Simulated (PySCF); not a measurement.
**CH5ClGe (SMILES [CH3][GeH2][Cl]): TPSSh/def2-TZVP**

What is the vertical ionisation energy of CH5ClGe at TPSSh/def2-TZVP? The job is set up through a Python script.

The results are computed with PySCF 2.14.0.

**1. The molecule**

The species is CH5ClGe (8 atoms), meant as a singlet with charge 0. SMILES: `[CH3][GeH2][Cl]`. Geometry: relaxed at PBE0-D4/def2-TZVP.

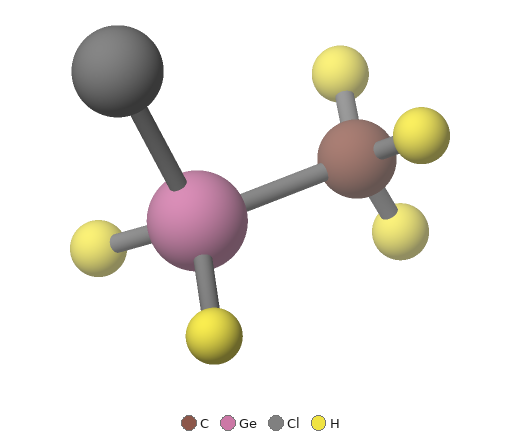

Viewed from a chosen angle; carbon brown, germanium pink, chlorine grey, hydrogen yellow.

**2. The energy at TPSSh/def2-TZVP**

File job.py:

```python
from pyscf import gto, dft

mol = gto.M(
    atom=[
    ('C', (-0.555000, 0.817400, -0.373800)),
    ('Ge', (0.403000, -0.782100, 0.161800)),
    ('Cl', (1.611700, -0.270600, 1.883000)),
    ('H', (0.153800, 1.604500, -0.630700)),
    ('H', (-1.187600, 1.161200, 0.444500)),
    ('H', (-1.180600, 0.603500, -1.242400)),
    ('H', (1.379600, -1.278900, -0.914600)),
    ('H', (-0.532600, -1.912100, 0.616400)),
],
    verbose=3,
    max_memory=1860,
    basis='def2-tzvp',
)

mf = dft.RKS(mol, xc='tpssh')
mf.conv_tol = 1e-10
mf.grids.level = 3
mf.kernel()
if not mf.converged:
    mf = mf.newton().run(mf.mo_coeff, mf.mo_occ)

e_tot = mf.e_tot
print(f'total energy: {e_tot:.8f} hartree')
```

Run with:

```sh
$ OMP_NUM_THREADS=1 python job.py
```

Log:

```text
converged SCF energy = -2578.3814476541
total energy: -2578.38144765 hartree
```

Wall time 44 s (1 thread of Arm Neoverse V1, shared host); peak memory 0.99 GiB.

**3. The doublet cation at the same level**

File input.py:

```python
from pyscf import gto, dft

system = gto.M(
    atom=[
    ('C', (-0.555000, 0.817400, -0.373800)),
    ('Ge', (0.403000, -0.782100, 0.161800)),
    ('Cl', (1.611700, -0.270600, 1.883000)),
    ('H', (0.153800, 1.604500, -0.630700)),
    ('H', (-1.187600, 1.161200, 0.444500)),
    ('H', (-1.180600, 0.603500, -1.242400)),
    ('H', (1.379600, -1.278900, -0.914600)),
    ('H', (-0.532600, -1.912100, 0.616400)),
],
    spin=1,
    basis='def2-tzvp',
    max_memory=1860,
    charge=1,
    verbose=4,
)

mf = dft.UKS(system, xc='tpssh')
mf.grids.level = 3
mf.conv_tol = 1e-10
mf.kernel()
if not mf.converged:
    mf = mf.newton().run(mf.mo_coeff, mf.mo_occ)

etot = mf.e_tot
print(f'total energy: {etot:.8f} hartree')
```

Run with:

```sh
$ OMP_NUM_THREADS=1 python input.py
```

Log:

```text
PySCF version 2.14.0

[... 56 lines left out ...]
WARN: HOMO -0.330121792841093 >= LUMO -0.330121792841092
[... 12 lines left out ...]
WARN: beta  nocc = 29  HOMO -0.500745557558866 >= LUMO -0.499772687268988
[... 1 line left out ...]
WARN: HOMO -0.500745557558866 >= LUMO -0.499772687268988
[... 94 lines left out ...]
converged SCF energy = -2577.99538509039  <S^2> = 0.75574757  2S+1 = 2.0057393
total energy: -2577.99538509 hartree
```

It took 2.9 min on 1 thread of Arm Neoverse V1, shared host; peak memory 1 GiB.

**4. Summary of results**

At TPSSh/def2-TZVP:

| quantity | value |
| --- | --- |
| singlet CH5ClGe: total energy | -2578.38145 Eh |
| singlet CH5ClGe: dipole moment | 2.44 D |
| singlet CH5ClGe: HOMO energy | -7.79 eV |
| singlet CH5ClGe: LUMO energy | -0.23 eV |
| singlet CH5ClGe: HOMO–LUMO gap | 7.56 eV |
| doublet cation: total energy | -2577.99539 Eh |
| doublet cation: HOMO energy (highest over α and β) | -14.19 eV |
| doublet cation: LUMO energy (lowest over α and β) | -13.16 eV |
| doublet cation: ⟨S²⟩ | 0.756 |
| vertical ionisation energy (to the doublet cation) | 10.505 eV |

The vertical ionisation energy comes to 10.51 eV (242 kcal/mol). −ε(HOMO) before ionisation, 7.79 eV, is 2.71 eV below this ionisation energy. Mulliken charges (singlet CH5ClGe) run from -0.46 on C1 to +0.38 on Ge2. Mulliken charges (doublet cation) run from -0.38 on C1 to +0.35 on Ge2.
